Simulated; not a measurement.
# Run report: Si$_{2}$H$_{7}$F, molecular dynamics (part 1 of 5)

System: Si$_{2}$H$_{7}$F.
Method: RHF/def2-SVPD.

It belongs to a series of runs on one base structure; here: dynamics from the highest image of the converged band.

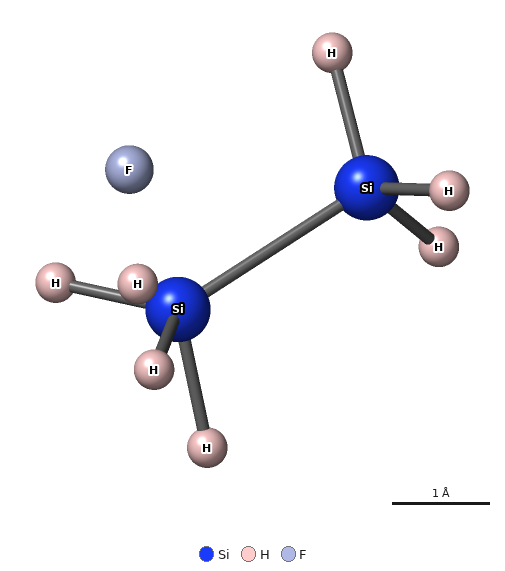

**Figure 1.** The structure as given in the input (ball-and-stick view, seen at a tilt).

**Input**
```yaml
crystal:
  periodic: [false, false, false]
  atoms:
    - { symbol: Si, position_ang: [0.092821, -0.163971, 0.053054] }
    - { symbol: H, position_ang: [0.079888, -0.015902, 1.764921] }
    - { symbol: H, position_ang: [1.357445, 0.295818, -0.538653] }
    - { symbol: H, position_ang: [-0.760459, 1.062071, 0.118551] }
    - { symbol: Si, position_ang: [-1.191871, -1.875882, -0.942517] }
    - { symbol: H, position_ang: [-1.977004, -2.551517, 0.117897] }
    - { symbol: H, position_ang: [-2.126799, -1.28233, -1.930383] }
    - { symbol: H, position_ang: [-0.306235, -2.850155, -1.616129] }
    - { symbol: F, position_ang: [1.14274, -1.642291, 0.973678] }
    - { symbol: H, position_ang: [0.591973, -0.76994, 1.681883] }
basis:
  gaussian: { orbitals: def2-SVPD }
hamiltonian:
  xc: hf
md:
  timestep: 0.5
  n_steps: 200
  ensemble: nve
  temperature: 100.0
  initial_velocities: maxwell_boltzmann
  seed: 10753
```

Machine: 4 threads of Intel Xeon @ 2.60GHz (Ice Lake), 24 GiB of memory available, shared host.

Run as:
```bash
dft run input.yaml --threads 4 --pin off --max-ram 5120MiB --backend cpu --events-out ev --progress --plain --runs-dir out
```

**The program's output**
```
Engine: dft, x86_64-unknown-linux-gnu
Functional definition: HF
  exchange = exact_x
  correlation = 0
1277 factors; integrals over basis functions are off by at most 3.3e-4 eV
mean field evaluation 1: about -18529.1639 eV, gradient 3.1e1 eV
mean field evaluation 2: about -18529.1641 eV, gradient 3.1e1 eV
mean field evaluation 4: about -18531.6682 eV, gradient 2.9e0 eV
mean field evaluation 8: about -18531.7166 eV, gradient 1.5e-3 eV
mean field -18531.71656953 eV, -681.0280226817 hartree, gradient 6.0e-6 eV, S^2 0.000000; 0 other end points of the search recorded, 0 dependent functions left out
the calculation of the forces begins
reference -18531.71656953 eV, -681.0280226817 hartree; 22, 22 occupied and 105, 105 virtual orbitals, 1277 factors
md step     0: t =     0.00 fs  T =   100.0 K  F+E_penalty+E_count = -18531.71656953 eV  E_kin = 0.103408 eV  conserved = -18531.61316153 eV  (28 SCF iters)
these checks for a lower state are left out or cut short: starts, cluster_reference, orbital_swaps, neighbouring_geometries, increment
1277 factors; integrals over basis functions are off by at most 3.4e-4 eV
mean field -18531.71406494 eV, -681.0279306396 hartree, gradient 8.0e-6 eV, S^2 0.000000; 0 other end points of the search recorded, 0 dependent functions left out
the calculation of the forces begins
reference -18531.71406494 eV, -681.0279306396 hartree; 22, 22 occupied and 105, 105 virtual orbitals, 1277 factors
md step     1: t =     0.50 fs  T =    97.6 K  F+E_penalty+E_count = -18531.71406494 eV  E_kin = 0.100921 eV  conserved = -18531.61314353 eV  (22 SCF iters)
[... from here on the SCF iterations and repeated set-up lines of each step are left out, up to the last step ...]
md step     2: t =     1.00 fs  T =    90.7 K  F+E_penalty+E_count = -18531.70686824 eV  E_kin = 0.093796 eV  conserved = -18531.61307251 eV  (22 SCF iters)
md step     3: t =     1.50 fs  T =    80.4 K  F+E_penalty+E_count = -18531.69613795 eV  E_kin = 0.083179 eV  conserved = -18531.61295902 eV  (22 SCF iters)
md step     4: t =     2.00 fs  T =    68.5 K  F+E_penalty+E_count = -18531.68369077 eV  E_kin = 0.070866 eV  conserved = -18531.61282436 eV  (21 SCF iters)
md step     5: t =     2.50 fs  T =    57.0 K  F+E_penalty+E_count = -18531.67166465 eV  E_kin = 0.058968 eV  conserved = -18531.61269695 eV  (21 SCF iters)
md step     6: t =     3.00 fs  T =    47.8 K  F+E_penalty+E_count = -18531.66207901 eV  E_kin = 0.049475 eV  conserved = -18531.61260393 eV  (21 SCF iters)
md step     7: t =     3.50 fs  T =    42.4 K  F+E_penalty+E_count = -18531.65640217 eV  E_kin = 0.043836 eV  conserved = -18531.61256581 eV  (21 SCF iters)
md step     8: t =     4.00 fs  T =    41.2 K  F+E_penalty+E_count = -18531.65523788 eV  E_kin = 0.042649 eV  conserved = -18531.61258887 eV  (21 SCF iters)
md step     9: t =     4.50 fs  T =    44.1 K  F+E_penalty+E_count = -18531.65822696 eV  E_kin = 0.045563 eV  conserved = -18531.61266423 eV  (21 SCF iters)
md step    10: t =     5.00 fs  T =    49.7 K  F+E_penalty+E_count = -18531.66418221 eV  E_kin = 0.051411 eV  conserved = -18531.61277159 eV  (21 SCF iters)
md step    11: t =     5.50 fs  T =    56.6 K  F+E_penalty+E_count = -18531.67140293 eV  E_kin = 0.058517 eV  conserved = -18531.61288574 eV  (21 SCF iters)
md step    12: t =     6.00 fs  T =    62.9 K  F+E_penalty+E_count = -18531.67806866 eV  E_kin = 0.065086 eV  conserved = -18531.61298276 eV  (21 SCF iters)
md step    13: t =     6.50 fs  T =    67.3 K  F+E_penalty+E_count = -18531.68261303 eV  E_kin = 0.069567 eV  conserved = -18531.61304630 eV  (21 SCF iters)
md step    14: t =     7.00 fs  T =    68.6 K  F+E_penalty+E_count = -18531.68399878 eV  E_kin = 0.070932 eV  conserved = -18531.61306672 eV  (21 SCF iters)
md step    15: t =     7.50 fs  T =    66.6 K  F+E_penalty+E_count = -18531.68187039 eV  E_kin = 0.068827 eV  conserved = -18531.61304294 eV  (21 SCF iters)
md step    16: t =     8.00 fs  T =    61.5 K  F+E_penalty+E_count = -18531.67657669 eV  E_kin = 0.063596 eV  conserved = -18531.61298076 eV  (21 SCF iters)
md step    17: t =     8.50 fs  T =    54.3 K  F+E_penalty+E_count = -18531.66908401 eV  E_kin = 0.056193 eV  conserved = -18531.61289140 eV  (21 SCF iters)
md step    18: t =     9.00 fs  T =    46.4 K  F+E_penalty+E_count = -18531.66080301 eV  E_kin = 0.048015 eV  conserved = -18531.61278828 eV  (21 SCF iters)
md step    19: t =     9.50 fs  T =    39.3 K  F+E_penalty+E_count = -18531.65336281 eV  E_kin = 0.040675 eV  conserved = -18531.61268754 eV  (21 SCF iters)
md step    20: t =    10.00 fs  T =    34.6 K  F+E_penalty+E_count = -18531.64835528 eV  E_kin = 0.035750 eV  conserved = -18531.61260488 eV  (21 SCF iters)
md step    21: t =    10.50 fs  T =    33.4 K  F+E_penalty+E_count = -18531.64708705 eV  E_kin = 0.034534 eV  conserved = -18531.61255352 eV  (21 SCF iters)
md step    22: t =    11.00 fs  T =    36.6 K  F+E_penalty+E_count = -18531.65037077 eV  E_kin = 0.037828 eV  conserved = -18531.61254260 eV  (21 SCF iters)
md step    23: t =    11.50 fs  T =    44.3 K  F+E_penalty+E_count = -18531.65838398 eV  E_kin = 0.045808 eV  conserved = -18531.61257602 eV  (22 SCF iters)
md step    24: t =    12.00 fs  T =    56.1 K  F+E_penalty+E_count = -18531.67061540 eV  E_kin = 0.057963 eV  conserved = -18531.61265208 eV  (22 SCF iters)
md step    25: t =    12.50 fs  T =    70.7 K  F+E_penalty+E_count = -18531.68590755 eV  E_kin = 0.073145 eV  conserved = -18531.61276270 eV  (22 SCF iters)
md step    26: t =    13.00 fs  T =    86.8 K  F+E_penalty+E_count = -18531.70260305 eV  E_kin = 0.089710 eV  conserved = -18531.61289332 eV  (29 SCF iters)
md step    27: t =    13.50 fs  T =   102.3 K  F+E_penalty+E_count = -18531.71880377 eV  E_kin = 0.105784 eV  conserved = -18531.61302008 eV  (22 SCF iters)
md step    28: t =    14.00 fs  T =   115.7 K  F+E_penalty+E_count = -18531.73276844 eV  E_kin = 0.119660 eV  conserved = -18531.61310874 eV  (21 SCF iters)
md step    29: t =    14.50 fs  T =   126.0 K  F+E_penalty+E_count = -18531.74345340 eV  E_kin = 0.130336 eV  conserved = -18531.61311761 eV  (21 SCF iters)
md step    30: t =    15.00 fs  T =   133.5 K  F+E_penalty+E_count = -18531.75111876 eV  E_kin = 0.138101 eV  conserved = -18531.61301748 eV  (21 SCF iters)
md step    31: t =    15.50 fs  T =   140.1 K  F+E_penalty+E_count = -18531.75771603 eV  E_kin = 0.144898 eV  conserved = -18531.61281806 eV  (21 SCF iters)
md step    32: t =    16.00 fs  T =   149.0 K  F+E_penalty+E_count = -18531.76663246 eV  E_kin = 0.154040 eV  conserved = -18531.61259294 eV  (21 SCF iters)
md step    33: t =    16.50 fs  T =   163.5 K  F+E_penalty+E_count = -18531.78150870 eV  E_kin = 0.169054 eV  conserved = -18531.61245485 eV  (21 SCF iters)
md step    34: t =    17.00 fs  T =   185.7 K  F+E_penalty+E_count = -18531.80454294 eV  E_kin = 0.192063 eV  conserved = -18531.61247970 eV  (22 SCF iters)
md step    35: t =    17.50 fs  T =   215.4 K  F+E_penalty+E_count = -18531.83539836 eV  E_kin = 0.222759 eV  conserved = -18531.61263950 eV  (22 SCF iters)
md step    36: t =    18.00 fs  T =   250.3 K  F+E_penalty+E_count = -18531.87163686 eV  E_kin = 0.258813 eV  conserved = -18531.61282405 eV  (22 SCF iters)
md step    37: t =    18.50 fs  T =   287.7 K  F+E_penalty+E_count = -18531.91038709 eV  E_kin = 0.297462 eV  conserved = -18531.61292472 eV  (22 SCF iters)
md step    38: t =    19.00 fs  T =   326.0 K  F+E_penalty+E_count = -18531.95001314 eV  E_kin = 0.337111 eV  conserved = -18531.61290263 eV  (22 SCF iters)
md step    39: t =    19.50 fs  T =   365.5 K  F+E_penalty+E_count = -18531.99075989 eV  E_kin = 0.377966 eV  conserved = -18531.61279361 eV  (22 SCF iters)
md step    40: t =    20.00 fs  T =   407.7 K  F+E_penalty+E_count = -18532.03424969 eV  E_kin = 0.421576 eV  conserved = -18531.61267340 eV  (22 SCF iters)
md step    41: t =    20.50 fs  T =   454.2 K  F+E_penalty+E_count = -18532.08232030 eV  E_kin = 0.469698 eV  conserved = -18531.61262236 eV  (22 SCF iters)
md step    42: t =    21.00 fs  T =   505.8 K  F+E_penalty+E_count = -18532.13577127 eV  E_kin = 0.523072 eV  conserved = -18531.61269972 eV  (22 SCF iters)
md step    43: t =    21.50 fs  T =   561.4 K  F+E_penalty+E_count = -18532.19346046 eV  E_kin = 0.580542 eV  conserved = -18531.61291873 eV  (22 SCF iters)
md step    44: t =    22.00 fs  T =   617.9 K  F+E_penalty+E_count = -18532.25215777 eV  E_kin = 0.638939 eV  conserved = -18531.61321853 eV  (23 SCF iters)
md step    45: t =    22.50 fs  T =   671.3 K  F+E_penalty+E_count = -18532.30758311 eV  E_kin = 0.694136 eV  conserved = -18531.61344668 eV  (23 SCF iters)
md step    46: t =    23.00 fs  T =   718.9 K  F+E_penalty+E_count = -18532.35679566 eV  E_kin = 0.743389 eV  conserved = -18531.61340618 eV  (23 SCF iters)
md step    47: t =    23.50 fs  T =   762.1 K  F+E_penalty+E_count = -18532.40107177 eV  E_kin = 0.788059 eV  conserved = -18531.61301325 eV  (23 SCF iters)
md step    48: t =    24.00 fs  T =   806.9 K  F+E_penalty+E_count = -18532.44686283 eV  E_kin = 0.834387 eV  conserved = -18531.61247615 eV  (22 SCF iters)
md step    49: t =    24.50 fs  T =   860.9 K  F+E_penalty+E_count = -18532.50244652 eV  E_kin = 0.890231 eV  conserved = -18531.61221536 eV  (22 SCF iters)
md step    50: t =    25.00 fs  T =   927.7 K  F+E_penalty+E_count = -18532.57175781 eV  E_kin = 0.959310 eV  conserved = -18531.61244763 eV  (22 SCF iters)
md step    51: t =    25.50 fs  T =  1004.2 K  F+E_penalty+E_count = -18532.65132651 eV  E_kin = 1.038397 eV  conserved = -18531.61292913 eV  (22 SCF iters)
md step    52: t =    26.00 fs  T =  1083.7 K  F+E_penalty+E_count = -18532.73382187 eV  E_kin = 1.120582 eV  conserved = -18531.61324021 eV  (22 SCF iters)
md step    53: t =    26.50 fs  T =  1161.5 K  F+E_penalty+E_count = -18532.81426885 eV  E_kin = 1.201071 eV  conserved = -18531.61319799 eV  (29 SCF iters)
md step    54: t =    27.00 fs  T =  1237.9 K  F+E_penalty+E_count = -18532.89300743 eV  E_kin = 1.280087 eV  conserved = -18531.61292045 eV  (21 SCF iters)
md step    55: t =    27.50 fs  T =  1316.6 K  F+E_penalty+E_count = -18532.97413693 eV  E_kin = 1.361498 eV  conserved = -18531.61263899 eV  (21 SCF iters)
md step    56: t =    28.00 fs  T =  1401.7 K  F+E_penalty+E_count = -18533.06199249 eV  E_kin = 1.449453 eV  conserved = -18531.61253984 eV  (21 SCF iters)
md step    57: t =    28.50 fs  T =  1494.5 K  F+E_penalty+E_count = -18533.15816919 eV  E_kin = 1.545467 eV  conserved = -18531.61270252 eV  (21 SCF iters)
md step    58: t =    29.00 fs  T =  1592.8 K  F+E_penalty+E_count = -18533.26021030 eV  E_kin = 1.647122 eV  conserved = -18531.61308856 eV  (21 SCF iters)
md step    59: t =    29.50 fs  T =  1691.1 K  F+E_penalty+E_count = -18533.36223738 eV  E_kin = 1.748697 eV  conserved = -18531.61354010 eV  (21 SCF iters)
md step    60: t =    30.00 fs  T =  1783.0 K  F+E_penalty+E_count = -18533.45752071 eV  E_kin = 1.843716 eV  conserved = -18531.61380462 eV  (21 SCF iters)
md step    61: t =    30.50 fs  T =  1865.2 K  F+E_penalty+E_count = -18533.54238538 eV  E_kin = 1.928716 eV  conserved = -18531.61366936 eV  (22 SCF iters)
md step    62: t =    31.00 fs  T =  1940.0 K  F+E_penalty+E_count = -18533.61926534 eV  E_kin = 2.006072 eV  conserved = -18531.61319313 eV  (22 SCF iters)
md step    63: t =    31.50 fs  T =  2014.1 K  F+E_penalty+E_count = -18533.69553005 eV  E_kin = 2.082734 eV  conserved = -18531.61279652 eV  (22 SCF iters)
md step    64: t =    32.00 fs  T =  2093.0 K  F+E_penalty+E_count = -18533.77719819 eV  E_kin = 2.164293 eV  conserved = -18531.61290550 eV  (22 SCF iters)
md step    65: t =    32.50 fs  T =  2175.2 K  F+E_penalty+E_count = -18533.86281525 eV  E_kin = 2.249345 eV  conserved = -18531.61347008 eV  (22 SCF iters)
md step    66: t =    33.00 fs  T =  2253.3 K  F+E_penalty+E_count = -18533.94416670 eV  E_kin = 2.330128 eV  conserved = -18531.61403851 eV  (22 SCF iters)
md step    67: t =    33.50 fs  T =  2319.5 K  F+E_penalty+E_count = -18534.01280444 eV  E_kin = 2.398534 eV  conserved = -18531.61427068 eV  (22 SCF iters)
md step    68: t =    34.00 fs  T =  2370.3 K  F+E_penalty+E_count = -18534.06524175 eV  E_kin = 2.451059 eV  conserved = -18531.61418262 eV  (22 SCF iters)
md step    69: t =    34.50 fs  T =  2407.0 K  F+E_penalty+E_count = -18534.10300262 eV  E_kin = 2.489010 eV  conserved = -18531.61399230 eV  (22 SCF iters)
md step    70: t =    35.00 fs  T =  2432.6 K  F+E_penalty+E_count = -18534.12940638 eV  E_kin = 2.515499 eV  conserved = -18531.61390736 eV  (22 SCF iters)
md step    71: t =    35.50 fs  T =  2448.8 K  F+E_penalty+E_count = -18534.14627875 eV  E_kin = 2.532249 eV  conserved = -18531.61402950 eV  (37 SCF iters)
md step    72: t =    36.00 fs  T =  2454.3 K  F+E_penalty+E_count = -18534.15223986 eV  E_kin = 2.537895 eV  conserved = -18531.61434491 eV  (38 SCF iters)
md step    73: t =    36.50 fs  T =  2444.8 K  F+E_penalty+E_count = -18534.14289494 eV  E_kin = 2.528167 eV  conserved = -18531.61472762 eV  (22 SCF iters)
md step    74: t =    37.00 fs  T =  2415.6 K  F+E_penalty+E_count = -18534.11287943 eV  E_kin = 2.497927 eV  conserved = -18531.61495289 eV  (21 SCF iters)
md step    75: t =    37.50 fs  T =  2364.1 K  F+E_penalty+E_count = -18534.05941599 eV  E_kin = 2.444638 eV  conserved = -18531.61477844 eV  (21 SCF iters)
md step    76: t =    38.00 fs  T =  2293.6 K  F+E_penalty+E_count = -18533.98593110 eV  E_kin = 2.371787 eV  conserved = -18531.61414364 eV  (21 SCF iters)
md step    77: t =    38.50 fs  T =  2213.9 K  F+E_penalty+E_count = -18533.90269252 eV  E_kin = 2.289343 eV  conserved = -18531.61334928 eV  (22 SCF iters)
md step    78: t =    39.00 fs  T =  2136.4 K  F+E_penalty+E_count = -18533.82212245 eV  E_kin = 2.209232 eV  conserved = -18531.61289094 eV  (22 SCF iters)
md step    79: t =    39.50 fs  T =  2068.1 K  F+E_penalty+E_count = -18533.75156858 eV  E_kin = 2.138618 eV  conserved = -18531.61295041 eV  (29 SCF iters)
md step    80: t =    40.00 fs  T =  2009.0 K  F+E_penalty+E_count = -18533.69067085 eV  E_kin = 2.077465 eV  conserved = -18531.61320591 eV  (22 SCF iters)
md step    81: t =    40.50 fs  T =  1956.0 K  F+E_penalty+E_count = -18533.63592338 eV  E_kin = 2.022681 eV  conserved = -18531.61324269 eV  (22 SCF iters)
md step    82: t =    41.00 fs  T =  1908.8 K  F+E_penalty+E_count = -18533.58680466 eV  E_kin = 1.973847 eV  conserved = -18531.61295788 eV  (21 SCF iters)
md step    83: t =    41.50 fs  T =  1871.3 K  F+E_penalty+E_count = -18533.54757413 eV  E_kin = 1.935038 eV  conserved = -18531.61253568 eV  (22 SCF iters)
md step    84: t =    42.00 fs  T =  1849.4 K  F+E_penalty+E_count = -18533.52467833 eV  E_kin = 1.912455 eV  conserved = -18531.61222366 eV  (22 SCF iters)
md step    85: t =    42.50 fs  T =  1847.8 K  F+E_penalty+E_count = -18533.52294432 eV  E_kin = 1.910761 eV  conserved = -18531.61218374 eV  (21 SCF iters)
md step    86: t =    43.00 fs  T =  1866.9 K  F+E_penalty+E_count = -18533.54295206 eV  E_kin = 1.930497 eV  conserved = -18531.61245512 eV  (21 SCF iters)
md step    87: t =    43.50 fs  T =  1902.6 K  F+E_penalty+E_count = -18533.58035513 eV  E_kin = 1.967398 eV  conserved = -18531.61295749 eV  (21 SCF iters)
md step    88: t =    44.00 fs  T =  1947.3 K  F+E_penalty+E_count = -18533.62718479 eV  E_kin = 2.013686 eV  conserved = -18531.61349904 eV  (21 SCF iters)
md step    89: t =    44.50 fs  T =  1993.2 K  F+E_penalty+E_count = -18533.67495417 eV  E_kin = 2.061139 eV  conserved = -18531.61381538 eV  (22 SCF iters)
md step    90: t =    45.00 fs  T =  2035.7 K  F+E_penalty+E_count = -18533.71874127 eV  E_kin = 2.105026 eV  conserved = -18531.61371488 eV  (22 SCF iters)
md step    91: t =    45.50 fs  T =  2075.9 K  F+E_penalty+E_count = -18533.75992477 eV  E_kin = 2.146630 eV  conserved = -18531.61329498 eV  (22 SCF iters)
md step    92: t =    46.00 fs  T =  2119.3 K  F+E_penalty+E_count = -18533.80447944 eV  E_kin = 2.191503 eV  conserved = -18531.61297665 eV  (22 SCF iters)
md step    93: t =    46.50 fs  T =  2169.7 K  F+E_penalty+E_count = -18533.85672124 eV  E_kin = 2.243596 eV  conserved = -18531.61312505 eV  (22 SCF iters)
md step    94: t =    47.00 fs  T =  2224.6 K  F+E_penalty+E_count = -18533.91407120 eV  E_kin = 2.300439 eV  conserved = -18531.61363177 eV  (22 SCF iters)
md step    95: t =    47.50 fs  T =  2276.9 K  F+E_penalty+E_count = -18533.96859355 eV  E_kin = 2.354537 eV  conserved = -18531.61405703 eV  (22 SCF iters)
md step    96: t =    48.00 fs  T =  2320.2 K  F+E_penalty+E_count = -18534.01336148 eV  E_kin = 2.399247 eV  conserved = -18531.61411467 eV  (22 SCF iters)
md step    97: t =    48.50 fs  T =  2352.8 K  F+E_penalty+E_count = -18534.04687309 eV  E_kin = 2.433015 eV  conserved = -18531.61385843 eV  (37 SCF iters)
md step    98: t =    49.00 fs  T =  2378.0 K  F+E_penalty+E_count = -18534.07251544 eV  E_kin = 2.458998 eV  conserved = -18531.61351774 eV  (22 SCF iters)
md step    99: t =    49.50 fs  T =  2400.1 K  F+E_penalty+E_count = -18534.09515152 eV  E_kin = 2.481849 eV  conserved = -18531.61330267 eV  (22 SCF iters)
md step   100: t =    50.00 fs  T =  2421.9 K  F+E_penalty+E_count = -18534.11779068 eV  E_kin = 2.504469 eV  conserved = -18531.61332165 eV  (22 SCF iters)
md step   101: t =    50.50 fs  T =  2443.0 K  F+E_penalty+E_count = -18534.13980885 eV  E_kin = 2.526240 eV  conserved = -18531.61356933 eV  (22 SCF iters)
md step   102: t =    51.00 fs  T =  2459.3 K  F+E_penalty+E_count = -18534.15702880 eV  E_kin = 2.543099 eV  conserved = -18531.61393027 eV  (22 SCF iters)
md step   103: t =    51.50 fs  T =  2465.4 K  F+E_penalty+E_count = -18534.16362603 eV  E_kin = 2.549436 eV  conserved = -18531.61418955 eV  (36 SCF iters)
md step   104: t =    52.00 fs  T =  2457.7 K  F+E_penalty+E_count = -18534.15554074 eV  E_kin = 2.541427 eV  conserved = -18531.61411369 eV  (59 SCF iters)
md step   105: t =    52.50 fs  T =  2437.3 K  F+E_penalty+E_count = -18534.13397265 eV  E_kin = 2.520331 eV  conserved = -18531.61364167 eV  (37 SCF iters)
md step   106: t =    53.00 fs  T =  2410.8 K  F+E_penalty+E_count = -18534.10604013 eV  E_kin = 2.492983 eV  conserved = -18531.61305696 eV  (38 SCF iters)
md step   107: t =    53.50 fs  T =  2386.2 K  F+E_penalty+E_count = -18534.08038134 eV  E_kin = 2.467558 eV  conserved = -18531.61282302 eV  (38 SCF iters)
md step   108: t =    54.00 fs  T =  2366.7 K  F+E_penalty+E_count = -18534.06040585 eV  E_kin = 2.447309 eV  conserved = -18531.61309694 eV  (38 SCF iters)
md step   109: t =    54.50 fs  T =  2348.4 K  F+E_penalty+E_count = -18534.04203125 eV  E_kin = 2.428482 eV  conserved = -18531.61354917 eV  (37 SCF iters)
md step   110: t =    55.00 fs  T =  2325.4 K  F+E_penalty+E_count = -18534.01839623 eV  E_kin = 2.404642 eV  conserved = -18531.61375408 eV  (38 SCF iters)
md step   111: t =    55.50 fs  T =  2294.4 K  F+E_penalty+E_count = -18533.98615784 eV  E_kin = 2.372570 eV  conserved = -18531.61358764 eV  (38 SCF iters)
```

Time and hardware: the run behind this (10 atoms in its input) took 2.6 min of wall time on 4 threads of Intel Xeon at 2.6 GHz (Ice Lake). The machine was shared, so the time is rough. The program was a development build.
